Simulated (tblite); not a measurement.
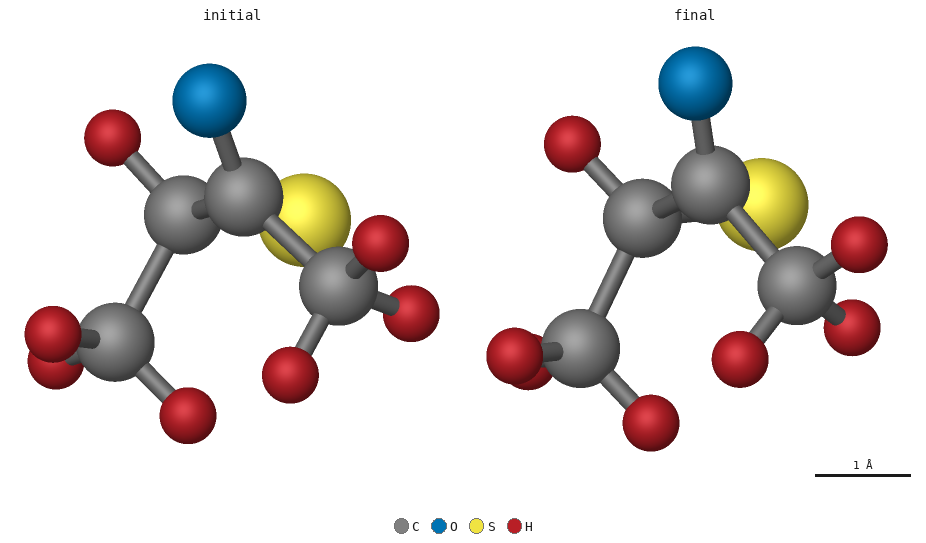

The structure of C₄H₇OS (multiplicity 2) before (left) and after (right) a relaxation, at one scale.

Style: ball-and-stick. Shown from a free direction.

Computed with tblite 0.8.0, GFN2-xTB geometry optimisation, gas phase. 

**Summarise the run.**

Over 80 geometry steps the energy falls by 32.1 kJ/mol. The atom that moves furthest after the best rigid fit is the O atom (0.31 Å). By element the largest moves are O 0.31 Å, H 0.28 Å, S 0.18 Å, C 0.15 Å. Some distances before and after: C–O 1.253 → 1.201 Å, C–C 1.495 → 1.530 Å, C–H 1.121 → 1.089 Å, C–S 1.776 → 1.804 Å. Bond angles that change, for instance: C–C–C 103.4° → 114.2°, C–C–C 123.1° → 115.4°, S–C–H 113.3° → 106.7°.

Timing: the GFN2-xTB geometry optimisation behind this (13 atoms in its input) took 0.35 s of wall time on one thread of Arm Neoverse V2, with a peak memory of 0.18 GiB. The host was shared with other jobs.
